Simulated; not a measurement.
# Gate voltage at the highest density: 1T-ZrSeTe monolayer

A layer charged from two gates alike needs a voltage that grows with the carrier density; the slope is e over the total capacitance.

How it was computed: unnamed code, plane waves with PAW datasets (the program's set soft_2), PBE-D3(BJ); isolated slab, charged sheets 4 Å from the outer atoms behind model barriers, atoms held, Fermi-Dirac smearing of 0.05 eV. The voltage is that of the gates (their mean) against the layer's Fermi level, from the uncharged case, which has no gap over 0.05 eV.

| run | added electrons (10¹³ per cm²) | gate voltage (V) |
| --- | --- | --- |
| run 1 | 1.00 | 0.28 |
| run 2 | 2.00 | 0.56 |
| run 3 | 4.00 | 1.11 |
| run 4 | 7.00 | 1.93 |
| run 5 | 11.00 | ? |

Q: Estimate the withheld value from the rows shown.

A least-squares line through the 4 rows shown has slope 0.2748 and intercept 0.0082; no row lies more than 0.01 V off it. The capacitance is 1.602/0.2748 = 5.83 µF/cm², against 4.43 µF/cm² for plates 4 Å apart in vacuum on both sides; it is the larger, as where the added charge has its centre outside the outer atoms (not examined here). At 11.00 it gives 0.2748 × 11.00 + 0.0082 = 3.03 V, beyond the rows fitted. Rounding and scatter of the rows alone allow about ±0.012 V there.

The run itself gives 3.01 V: a miss of −0.02 V, or 0.7 % of the value. The capacitance rises a little towards the highest density.

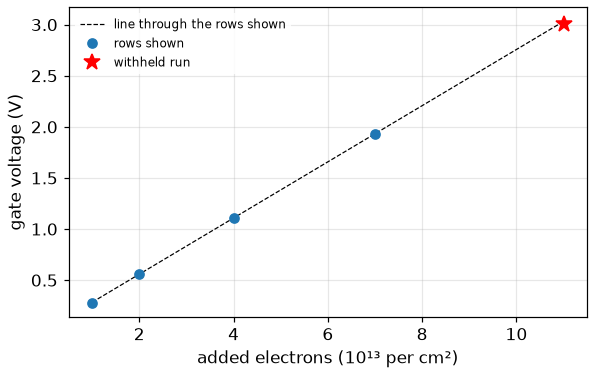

The fit and the withheld run.

Caveats: The gates are model sheets, not atoms, and low densities sample few k-points. Spin-orbit coupling is left out, which changes the bands of elements this heavy.

Wall times in the study that this comes from, which may hold more runs than are used here (PBE-D3(BJ), ZrTeSe, 3 atoms, cutoff 420 eV), all on 4 threads of Intel Xeon Platinum 8488C (Sapphire Rapids), shared host:

| run | charge | k-mesh | wall time |
| --- | --- | --- | --- |
| cell relaxation | 0 | 12×12×1 | 32 s |
| SCF, bands and DOS | 0 | 30×30×1 | 31 s |
| SCF and bands | -0.012682 | 30×30×1 | 36 s |
| SCF and bands | -0.025364 | 30×30×1 | 36 s |
| SCF and bands | -0.05073 | 30×30×1 | 33 s |
| SCF and bands | -0.088778 | 30×30×1 | 34 s |
| SCF and bands | -0.139506 | 30×30×1 | 35 s |
| SCF, bands and DOS | +0.025364 | 30×30×1 | 38 s |
| SCF, bands and DOS | +0.076094 | 30×30×1 | 37 s |
